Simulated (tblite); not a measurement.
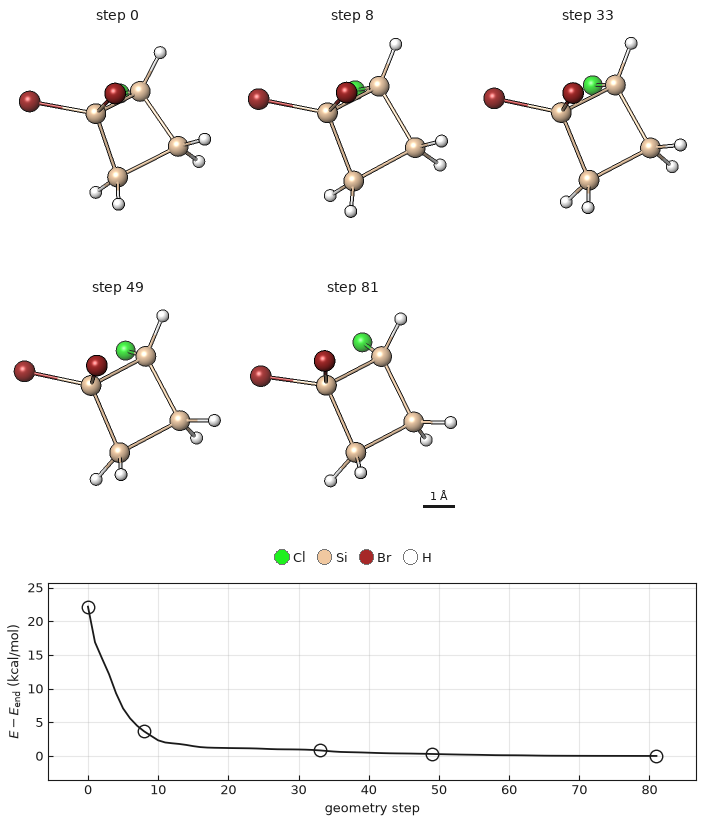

Frames of a relaxation of Si₄H₅Br₂Cl, marked on the history of the run. The picture is a ball-and-stick view, seen at a tilt.

All numbers below come from tblite, GFN2-xTB geometry optimisation, gas phase. 

### Describe the path.

The energy falls by 22.2 kcal/mol in 81 geometry steps. The largest move after the best rigid fit is that of a Br atom, 0.85 Å. Largest moves by element: Br 0.85 Å, H 0.83 Å, Cl 0.82 Å, Si 0.34 Å. Some distances before and after: Si–Si 3.059 → 3.419 Å, Si–Si 2.243 → 2.386 Å, Si–Si 2.261 → 2.365 Å, Cl–Si 2.077 → 2.043 Å. Among the angles between lasting bonds that change: Br–Si–Br 114.9° → 102.3°, Si–Si–H 111.8° → 123.3°, Cl–Si–H 115.7° → 105.0°. Among other motions, torsion angles change about Si–Si by about 20°, Si–Si by about 20°. From step 0 to 8: an H atom moves most (0.30 Å), energy −18.5 kcal/mol. From step 8 to 33: a Br atom moves most (0.28 Å), energy −2.83 kcal/mol. From step 33 to 49: an H atom moves most (0.29 Å), energy −0.53 kcal/mol. From step 49 to 81: Cl and Br atoms move most (0.29 Å), energy −0.29 kcal/mol.

```json
{"step": "0", "E − E(0), kcal/mol": "0.00"}
{"step": "1", "E − E(0), kcal/mol": "-5.28"}
{"step": "2", "E − E(0), kcal/mol": "-7.68"}
{"step": "3", "E − E(0), kcal/mol": "-10.02"}
{"step": "4", "E − E(0), kcal/mol": "-12.85"}
{"step": "5", "E − E(0), kcal/mol": "-15.10"}
{"step": "6", "E − E(0), kcal/mol": "-16.58"}
{"step": "7", "E − E(0), kcal/mol": "-17.67"}
{"step": "8", "E − E(0), kcal/mol": "-18.51"}
{"step": "9", "E − E(0), kcal/mol": "-19.18"}
{"step": "10", "E − E(0), kcal/mol": "-19.84"}
{"step": "14", "E − E(0), kcal/mol": "-20.53"}
{"step": "17", "E − E(0), kcal/mol": "-20.92"}
{"step": "21", "E − E(0), kcal/mol": "-21.00"}
{"step": "25", "E − E(0), kcal/mol": "-21.09"}
{"step": "29", "E − E(0), kcal/mol": "-21.19"}
{"step": "32", "E − E(0), kcal/mol": "-21.27"}
{"step": "36", "E − E(0), kcal/mol": "-21.56"}
{"step": "40", "E − E(0), kcal/mol": "-21.68"}
{"step": "44", "E − E(0), kcal/mol": "-21.78"}
{"step": "47", "E − E(0), kcal/mol": "-21.83"}
{"step": "51", "E − E(0), kcal/mol": "-21.92"}
{"step": "55", "E − E(0), kcal/mol": "-21.99"}
{"step": "59", "E − E(0), kcal/mol": "-22.05"}
{"step": "62", "E − E(0), kcal/mol": "-22.07"}
{"step": "66", "E − E(0), kcal/mol": "-22.13"}
{"step": "70", "E − E(0), kcal/mol": "-22.14"}
{"step": "74", "E − E(0), kcal/mol": "-22.15"}
{"step": "77", "E − E(0), kcal/mol": "-22.15"}
{"step": "81", "E − E(0), kcal/mol": "-22.16"}
```

Cost: the GFN2-xTB geometry optimisation behind this (12 atoms in its input) took 2.1 s on one thread of Arm Neoverse N1, with a peak memory of 0.18 GiB. The host was shared with other jobs, which can slow a run.
